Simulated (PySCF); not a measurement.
# NEVPT2(3,3)/STO-3G run of CH2N (SMILES C=[N])

What is the energy change on altering one bond length of CH2N at NEVPT2(3,3)/STO-3G? 

The calculation is run with PySCF 2.14.0.

12 further runs of the same task are left out: 3 that didn't finish, 9 set aside as unsound or not needed.

### Step 1. The structure to begin with

CH2N: 4 atoms, total charge 0, spin state doublet. SMILES: `C=[N]`. Geometry: relaxed at PBE0-D4/def2-TZVP.

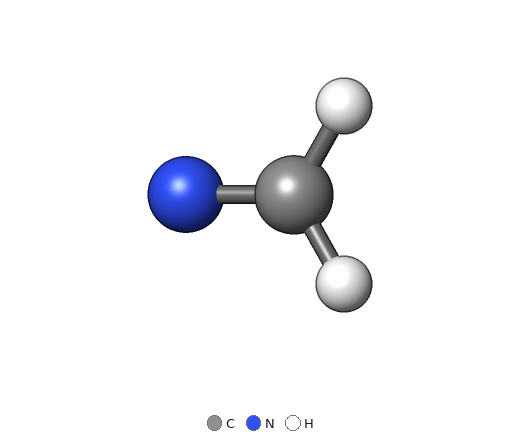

The structure, seen from a chosen angle (carbon grey, nitrogen blue, hydrogen white).

### Step 2. The energy at NEVPT2(3,3)/STO-3G

calc.py reads:

```python
import numpy
from pyscf import gto, scf, mp, mcscf, mrpt

mol = gto.M(
    atom=[
    ('C', (-0.013600, -0.011010, -0.014470)),
    ('N', (0.727340, 0.588370, 0.773760)),
    ('H', (-0.870960, 0.487800, -0.486820)),
    ('H', (0.157230, -1.065160, -0.272460)),
],
    max_memory=1860,
    basis='sto-3g',
    verbose=3,
    spin=1,
)

calc0 = mol.ROHF()
calc0.conv_tol = 1e-10
calc0.kernel()
if not calc0.converged:
    calc0 = calc0.newton().run(calc0.mo_coeff, calc0.mo_occ)

pt = mp.MP2(scf.addons.convert_to_uhf(calc0)).run()
noons, natorbs = mcscf.addons.make_natural_orbitals(pt)
print('natural occupations', numpy.round(noons[:40], 4))
cas = mcscf.CASSCF(calc0, 3, 3)
cas.fix_spin_(ss=0.75)
cas.natorb = True
cas.kernel(natorbs)
e_pt2 = mrpt.NEVPT(cas).kernel()
etot = cas.e_tot + e_pt2
print('E = %.10f Eh' % etot)
```

On the command line:

```console
$ OMP_NUM_THREADS=1 python calc.py
```

Log:

```text
converged SCF energy = -92.2308354032889
E(UMP2) = -92.3328217136632  E_corr = -0.101986310374259
E(SCS-UMP2) = -92.3383663482347  E_corr = -0.107530944945829
natural occupations [2.     2.     1.9965 1.9902 1.9869 1.9826 1.9506 1.0008 0.0524 0.0174
 0.0114 0.0112]
CASSCF energy = -92.2772065425132
CASCI E = -92.2772065425132  E(CI) = -2.81367256433347  S^2 = 0.7500000
Sr    (-1)',   E = -0.00131241767850
Si    (+1)',   E = -0.00154589349863
Sijrs (0)  ,   E = -0.03154754470269
Sijr  (+1) ,   E = -0.00275266236338
Srsi  (-1) ,   E = -0.00215033148753
Srs   (-2) ,   E = -0.00029038035992
Sij   (+2) ,   E = -0.00174693682238
Sir   (0)' ,   E = -0.02576431225365
Nevpt2 Energy = -0.067110479166699
E = -92.3443170217 Eh
```

Wall time 0.6 s (1 thread of AMD EPYC 9R45 (Zen 5), shared host); peak memory 0.12 GiB.

### Step 3. The distorted shape

job.py reads:

```python
import numpy
from pyscf import gto, scf, mp, mcscf, mrpt

system = gto.M(
    atom='''
C     -0.161787    -0.130885    -0.172115
N      0.727340     0.588370     0.773760
H     -1.019147     0.367925    -0.644465
H      0.009043    -1.185035    -0.430105
''',
    max_memory=1860,
    charge=0,
    spin=1,
    verbose=3,
    basis='sto-3g',
)

myscf = scf.ROHF(system)
myscf.conv_tol = 1e-10
myscf.kernel()
if not myscf.converged:
    myscf = myscf.newton().run(myscf.mo_coeff, myscf.mo_occ)

pt = mp.MP2(scf.addons.convert_to_uhf(myscf)).run()
noons, natorbs = mcscf.addons.make_natural_orbitals(pt)
print('natural occupations', numpy.round(noons[:40], 4))
cas = mcscf.CASSCF(myscf, 3, 3)
cas.fix_spin_(ss=0.75)
cas.natorb = True
cas.kernel(natorbs)
e_pt2 = mrpt.NEVPT(cas).kernel()
e_final = cas.e_tot + e_pt2
print('E = %.10f Eh' % e_final)
```

On the command line:

```console
$ OMP_NUM_THREADS=1 python job.py
```

Log:

```text
converged SCF energy = -92.1802593966987
E(UMP2) = -92.3189244745199  E_corr = -0.138665077821226
E(SCS-UMP2) = -92.3258286580366  E_corr = -0.145569261337916
natural occupations [2.     2.     1.9963 1.9888 1.9866 1.9618 1.8988 1.0003 0.1044 0.0392
 0.012  0.0119]
CASSCF energy = -92.2643622115519
CASCI E = -92.2643622115519  E(CI) = -2.63123416803708  S^2 = 0.7500000
Sr    (-1)',   E = -0.00036513224691
Si    (+1)',   E = -0.00039213036866
Sijrs (0)  ,   E = -0.03963018381727
Sijr  (+1) ,   E = -0.00133052405501
Srsi  (-1) ,   E = -0.00105659761788
Srs   (-2) ,   E = -0.00015160340157
Sij   (+2) ,   E = -0.00108282881370
Sir   (0)' ,   E = -0.02583438994128
Nevpt2 Energy = -0.069843390262288
E = -92.3342056018 Eh
```

Run time: 0.56 s. Hardware: 1 thread of AMD EPYC 9R45 (Zen 5), shared host; peak memory 0.12 GiB.

### Step 4. Summary of results

Level: NEVPT2(3,3)/STO-3G.

| quantity | value |
| --- | --- |
| first shape: total energy | -92.34432 Eh |
| first shape: dipole moment (Hartree–Fock density) | 1.80 D |
| distorted shape: total energy | -92.33421 Eh |
| distorted shape: dipole moment (Hartree–Fock density) | 1.75 D |
| energy change with the C1–N2 bond stretched from 1.237 to 1.484 Å | 0.275 eV |

What this shows: With the C1–N2 bond stretched from 1.237 to 1.484 Å the energy rises by 0.28 eV (6.3 kcal/mol). The first shape isn't relaxed at this level, so the change isn't measured from a minimum. The minimal basis adds a large error of its own. Mulliken charges (first shape) of the mean-field density run from -0.12 on N2 to +0.09 on H3; they depend strongly on the basis.
